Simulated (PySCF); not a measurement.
**C₅H₁₁NSi: runs on many settings**

Which settings matter for C₅H₁₁NSi (`C=CC(=C)CN[SiH3]`), and how do bad ones show?

Computed with PySCF 2.14.0, with density-fitted response routines of our own, on a single molecule, in the gas phase or a continuum. Atoms count from 0, in the outputs and in this text.

## 1. The molecule as given

18 atoms, charge 0, multiplicity 1; geometry from: GFN2-xTB.

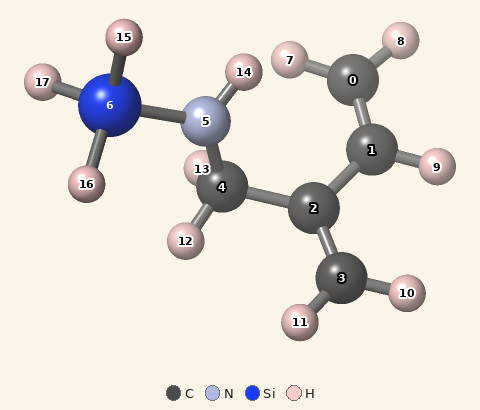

The starting geometry (carbon dark grey, nitrogen light blue, silicon blue, hydrogen pink), atoms numbered; sticks join atoms by distance.

## 2. Ultraviolet spectrum: PBE0/def2-SVPD

The job: settings as JSON, then the geometry in Å.

```
{"job": {"kind": "uv", "xc": "PBE0", "basis": "def2-SVPD", "nstates": 12, "ntriplets": 0, "tda": true, "max_iter": 3, "scf": {"aux": "def2-universal-jfit", "max_cycle": 86}}, "charge": 0, "multiplicity": 1}
C     -1.781296    -1.607637     0.662193
C     -1.947471    -0.294032     0.553222
C     -1.086961     0.632287    -0.171580
C     -1.413926     1.920748    -0.260897
C      0.190739     0.110028    -0.777653
N      1.170622    -0.151995     0.255190
Si     2.861468    -0.180948    -0.025662
H     -0.965828    -2.136886     0.198465
H     -2.474149    -2.213540     1.221470
H     -2.799371     0.168979     1.036131
H     -2.312186     2.309877     0.189694
H     -0.798217     2.627692    -0.789385
H      0.614183     0.856966    -1.451491
H     -0.022850    -0.790967    -1.373407
H      0.788623    -0.730234     0.987944
H      3.440974    -0.395844     1.297016
H      3.203478     1.115187    -0.614071
H      3.323409    -1.233364    -0.948836
```

Level: TDA PBE0/def2-SVPD, vertical, gas phase, core orbitals frozen in the response.

Launch:

```
> OMP_NUM_THREADS=1 python probes_run.py task.json out
```

One launch serves the whole session: the jobs run in the order shown.

The log of the run:

```text
final grid: 138056 points
cycle   1  E = -540.1908512655  dE =  6.448e-01  |g| = 4.262e-01  |ddm| = 7.206e+00
cycle   2  E = -540.1735351298  dE =  1.732e-02  |g| = 5.137e-01  |ddm| = 1.701e+00
cycle   3  E = -540.2357941646  dE = -6.226e-02  |g| = 8.334e-02  |ddm| = 9.117e-01
cycle   4  E = -540.2372439275  dE = -1.450e-03  |g| = 2.737e-02  |ddm| = 1.829e-01
cycle   5  E = -540.2374184774  dE = -1.745e-04  |g| = 8.371e-03  |ddm| = 5.549e-02
cycle   6  E = -540.2374342214  dE = -1.574e-05  |g| = 3.222e-03  |ddm| = 1.899e-02
cycle   7  E = -540.2374369278  dE = -2.706e-06  |g| = 3.952e-04  |ddm| = 7.139e-03
cycle   8  E = -540.2374369620  dE = -3.422e-08  |g| = 1.637e-04  |ddm| = 1.411e-03
cycle   9  E = -540.2374369685  dE = -6.512e-09  |g| = 6.908e-05  |ddm| = 4.288e-04
cycle  10  E = -540.2374369698  dE = -1.289e-09  |g| = 7.488e-06  |ddm| = 1.713e-04
cycle  11  E = -540.2374369698  dE = -1.751e-11  |g| = 2.643e-06  |ddm| = 3.192e-05
converged SCF energy = -540.2374369698

Static polarisability (au): isotropic 98.626, principal 74.622 103.546 117.710

Singlet excitations
state   eV       nm        f      main configurations
  1   4.6550    266.3   0.00765   H->L 0.81, H-1->L 0.18
  2   5.7175    216.9   0.00807   H->L+1 0.90
  3   6.2227    199.2   0.69087   H-1->L 0.70, H->L 0.15
  4   6.4009    193.7   0.02599   H-1->L+1 0.79
  5   6.6590    186.2   0.02585   H->L+2 0.85
  6   6.7438    183.8   0.01367   H->L+3 0.47, H->L+5 0.27, H->L+4 0.10
  7   6.8987    179.7   0.00171   H->L+5 0.26, H-1->L+2 0.22, H-1->L+3 0.18
  8   6.9719    177.8   0.00974   H-3->L 0.51, H-5->L 0.23, H-2->L 0.19
  9   7.0157    176.7   0.02457   H->L+4 0.66, H->L+5 0.21
 10   7.0942    174.8   0.00419   H->L+3 0.19, H-2->L 0.16, H->L+6 0.14
 11   7.1623    173.1   0.00539   H->L+6 0.41, H-1->L+3 0.27, H->L+3 0.09
 12   7.3146    169.5   0.00201   H->L+7 0.44, H-1->L+2 0.14, H-1->L+3 0.13
```

Run time: 29 s. Hardware: 1 thread of Arm Neoverse V2, shared host; peak memory 0.78 GiB.

Diagnosis: The SCF converged, but the response equations did not within 3 iterations. Cure: allow more iterations. Numbers from the part that failed are no properties of the molecule.

## 3. NMR shieldings: PBE0/6-31++G**

The job: settings as JSON, then the geometry in Å.

```
{"job": {"kind": "nmr", "xc": "PBE0", "basis": "6-31++G**", "pop": false, "scf": {"max_cycle": 79}}, "charge": 0, "multiplicity": 1}
C     -1.959426    -1.768401     0.728412
C     -2.142218    -0.323435     0.608544
C     -1.195657     0.695516    -0.188738
C     -1.555319     2.112823    -0.286987
C      0.209813     0.121031    -0.855418
N      1.287684    -0.167194     0.280709
Si     3.147615    -0.199043    -0.028228
H     -1.062411    -2.350575     0.218312
H     -2.721564    -2.434894     1.343617
H     -3.079308     0.185877     1.139744
H     -2.543405     2.540865     0.208663
H     -0.878039     2.890461    -0.868324
H      0.675601     0.942663    -1.596640
H     -0.025135    -0.870064    -1.510748
H      0.867485    -0.803257     1.086738
H      3.785071    -0.435428     1.426718
H      3.523826     1.226706    -0.675478
H      3.655750    -1.356700    -1.043720
```

With the program's defaults for keys left out, this is: GIAO PBE0/6-31++G** NMR shielding, non-relativistic, gas phase.

The log of the run:

```text
final grid: 138056 points
cycle   1  E = -540.7661361034  dE = -6.039e-01  |g| = 3.352e-01  |ddm| = 5.074e+00
cycle   2  E = -540.7358629314  dE =  3.027e-02  |g| = 4.992e-01  |ddm| = 3.600e+00
cycle   3  E = -540.7959071964  dE = -6.004e-02  |g| = 6.885e-02  |ddm| = 2.371e+00
cycle   4  E = -540.7969332668  dE = -1.026e-03  |g| = 2.608e-02  |ddm| = 2.333e-01
cycle   5  E = -540.7971297086  dE = -1.964e-04  |g| = 6.120e-03  |ddm| = 8.632e-02
cycle   6  E = -540.7971355209  dE = -5.812e-06  |g| = 4.199e-03  |ddm| = 3.257e-02
cycle   7  E = -540.7971402994  dE = -4.779e-06  |g| = 4.229e-04  |ddm| = 8.374e-03
cycle   8  E = -540.7971403435  dE = -4.412e-08  |g| = 1.861e-04  |ddm| = 2.530e-03
cycle   9  E = -540.7971403517  dE = -8.257e-09  |g| = 6.777e-05  |ddm| = 6.681e-04
cycle  10  E = -540.7971403529  dE = -1.120e-09  |g| = 3.425e-05  |ddm| = 2.459e-04
cycle  11  E = -540.7971403532  dE = -3.407e-10  |g| = 5.171e-06  |ddm| = 7.314e-05
converged SCF energy = -540.7971403532

GIAO shielding tensors (ppm)
atom      isotropic    diamagn.    paramagn.     s11        s22        s33       span
  0 C       59.457     258.072    -198.614    -44.328     66.388    156.312    200.641
  1 C       31.323     254.786    -223.462    -78.937     43.421    129.485    208.422
  2 C       16.176     261.446    -245.270    -94.091     14.447    128.172    222.263
  3 C       54.763     254.464    -199.701    -42.503     68.815    137.977    180.479
  4 C      118.102     247.491    -129.389     97.000    112.462    144.843     47.844
  5 N      191.475     341.826    -150.351    165.668    184.408    224.349     58.681
  6 Si     418.560     873.169    -454.609    378.459    398.140    479.079    100.620
  7 H       23.576      33.085      -9.509     21.016     22.573     27.138      6.122
  8 H       23.712      24.464      -0.752     21.841     23.003     26.291      4.450
  9 H       22.534      25.478      -2.943     20.497     21.449     25.656      5.159
 10 H       23.787      26.506      -2.718     21.429     22.850     27.081      5.652
 11 H       23.678      28.296      -4.617     20.902     22.612     27.520      6.618
 12 H       25.558      34.125      -8.567     22.306     25.331     29.038      6.731
 13 H       24.564      31.722      -7.157     22.301     23.479     27.913      5.612
 14 H       27.466      35.558      -8.092     19.612     28.897     33.890     14.278
 15 H       25.064      25.215      -0.151     22.281     23.434     29.476      7.195
 16 H       24.969      26.731      -1.762     21.980     23.986     28.941      6.961
 17 H       24.769      25.639      -0.870     21.735     23.168     29.405      7.671
```

Wall time 30 s (1 thread of Arm Neoverse V2, shared host); peak memory 0.94 GiB.

All coordinates were scaled by 1.1, so these values belong to a distorted geometry and are kept out of the summary.

## 4. NMR shieldings: PW91/pcseg-1 in cyclohexane

The job: settings as JSON, then the geometry in Å.

```
{"job": {"kind": "nmr", "xc": "PW91", "basis": "pcseg-1", "solvent": "cyclohexane", "pop": true, "scf": {"aux": "def2-universal-jkfit"}}, "charge": 0, "multiplicity": 1}
C     -1.781296    -1.607637     0.662193
C     -1.947471    -0.294032     0.553222
C     -1.086961     0.632287    -0.171580
C     -1.413926     1.920748    -0.260897
C      0.190739     0.110028    -0.777653
N      1.170622    -0.151995     0.255190
Si     2.861468    -0.180948    -0.025662
H     -0.965828    -2.136886     0.198465
H     -2.474149    -2.213540     1.221470
H     -2.799371     0.168979     1.036131
H     -2.312186     2.309877     0.189694
H     -0.798217     2.627692    -0.789385
H      0.614183     0.856966    -1.451491
H     -0.022850    -0.790967    -1.373407
H      0.788623    -0.730234     0.987944
H      3.440974    -0.395844     1.297016
H      3.203478     1.115187    -0.614071
H      3.323409    -1.233364    -0.948836
```

Level: GIAO PW91/pcseg-1 NMR shielding, non-relativistic, IEF-PCM cyclohexane.

The log of the run:

```text
final grid: 138056 points
cycle   1  E = -541.0799163888  dE =  5.483e-01  |g| = 5.665e-01  |ddm| = 4.381e+00
cycle   2  E = -540.9424907592  dE =  1.374e-01  |g| = 9.375e-01  |ddm| = 1.912e+00
cycle   3  E = -541.1600904027  dE = -2.176e-01  |g| = 1.757e-01  |ddm| = 1.432e+00
cycle   4  E = -541.1672807434  dE = -7.190e-03  |g| = 4.340e-02  |ddm| = 2.275e-01
cycle   5  E = -541.1676133153  dE = -3.326e-04  |g| = 2.454e-02  |ddm| = 5.815e-02
cycle   6  E = -541.1677648412  dE = -1.515e-04  |g| = 7.775e-03  |ddm| = 3.117e-02
cycle   7  E = -541.1677803592  dE = -1.552e-05  |g| = 2.315e-03  |ddm| = 1.023e-02
cycle   8  E = -541.1677816923  dE = -1.333e-06  |g| = 9.387e-04  |ddm| = 3.304e-03
cycle   9  E = -541.1677819390  dE = -2.467e-07  |g| = 1.312e-04  |ddm| = 1.081e-03
cycle  10  E = -541.1677819430  dE = -3.998e-09  |g| = 5.797e-05  |ddm| = 1.959e-04
cycle  11  E = -541.1677819438  dE = -8.185e-10  |g| = 1.445e-05  |ddm| = 7.424e-05
converged SCF energy = -541.1677819438

GIAO shielding tensors (ppm)
atom      isotropic    diamagn.    paramagn.     s11        s22        s33       span
  0 C       76.823     258.071    -181.248    -17.090     72.519    175.041    192.131
  1 C       49.637     250.903    -201.266    -51.987     53.960    146.938    198.925
  2 C       37.174     258.017    -220.843    -67.985     22.937    156.570    224.554
  3 C       68.740     253.549    -184.809    -13.820     73.291    146.749    160.569
  4 C      138.528     247.337    -108.809    120.978    131.370    163.237     42.259
  5 N      238.203     322.165     -83.962    211.893    233.474    269.242     57.350
  6 Si     391.023     882.297    -491.275    340.822    366.902    465.345    124.523
  7 H       26.191      34.608      -8.417     23.520     25.216     29.836      6.316
  8 H       26.307      28.239      -1.931     24.533     25.655     28.734      4.201
  9 H       25.168      30.894      -5.726     23.515     23.755     28.235      4.720
 10 H       26.368      30.675      -4.308     24.089     25.357     29.657      5.568
 11 H       26.156      31.953      -5.797     23.367     24.797     30.303      6.936
 12 H       28.549      32.666      -4.117     24.701     28.185     32.762      8.061
 13 H       27.410      31.692      -4.282     24.923     25.717     31.590      6.667
 14 H       31.355      36.126      -4.771     21.371     32.550     40.144     18.773
 15 H       27.037      29.802      -2.764     23.574     25.276     32.262      8.688
 16 H       27.042      30.288      -3.246     23.138     25.960     32.027      8.889
 17 H       26.733      29.335      -2.602     22.818     24.782     32.600      9.782
```

Run time: 19 s. Hardware: 1 thread of Arm Neoverse V2, shared host; peak memory 0.96 GiB.

No reference compound was run at this level, so shieldings alone are listed. Atoms listed in one row are averaged.

| atoms | environment | σ (ppm) |
| --- | --- | --- |
| C2 | fully substituted alkene carbon | 37.2 |
| C1 | alkene CH | 49.6 |
| C3 | terminal =CH2 carbon | 68.7 |
| C0 | terminal =CH2 carbon | 76.8 |
| C4 | allylic sp3 CH2 bonded to N | 138.5 |
| H9 | hydrogen on an alkene CH | 25.17 |
| H11 | hydrogen on a terminal =CH2 carbon | 26.16 |
| H7 | hydrogen on a terminal =CH2 carbon | 26.19 |
| H8 | hydrogen on a terminal =CH2 carbon | 26.31 |
| H10 | hydrogen on a terminal =CH2 carbon | 26.37 |
| H15, H16, H17 | hydrogen on a silicon bonded to N | 26.94 |
| H12, H13 | hydrogen on an allylic sp3 CH2 bonded to N | 27.98 |
| H14 | hydrogen on a nitrogen bonded to C, Si | 31.36 |
| N5 | nitrogen bonded to C, Si, H | 238.2 |
| Si6 | silicon bonded to N, 3 H | 391.0 |

Charges from the same density, by scheme (e):

| atoms | Mulliken | IAO | Hirshfeld | ESP fit |
| --- | --- | --- | --- | --- |
| C0 | -0.11 | -0.32 | -0.09 | -0.48 |
| C1 | -0.09 | -0.14 | -0.04 | -0.05 |
| C2 | -0.35 | 0.01 | 0.00 | 0.01 |
| C3 | -0.01 | -0.31 | -0.09 | -0.44 |
| C4 | 0.12 | -0.15 | -0.01 | -0.01 |
| N5 | -0.56 | -0.65 | -0.23 | -0.57 |
| Si6 | 0.44 | 0.68 | 0.32 | 0.34 |

ESP fit charges:

C0 -0.48; C1 -0.05; C2 0.01; C3 -0.44; C4 -0.01; N5 -0.57; Si6 0.34; H7 0.21; H8 0.19; H9 0.14; H10 0.18; H11 0.19; H12 0.12; H13 0.07; H14 0.33; H15 -0.07; H16 -0.06; H17 -0.09

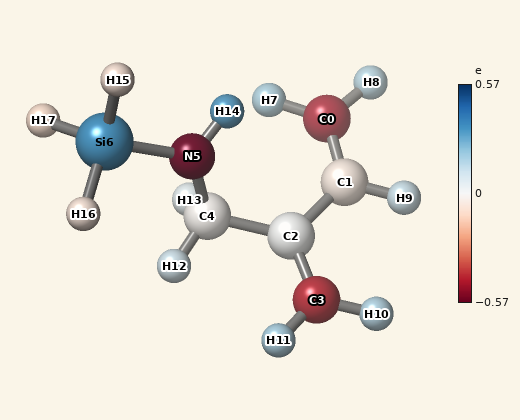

ESP fit charges, as colours on the atoms.

Mayer bond orders: C0–C1 1.92, C1–C2 1.13, C2–C3 1.91, C2–C4 1.06, C4–N5 0.98, N5–Si6 1.10.

[end of part 1 of 2]
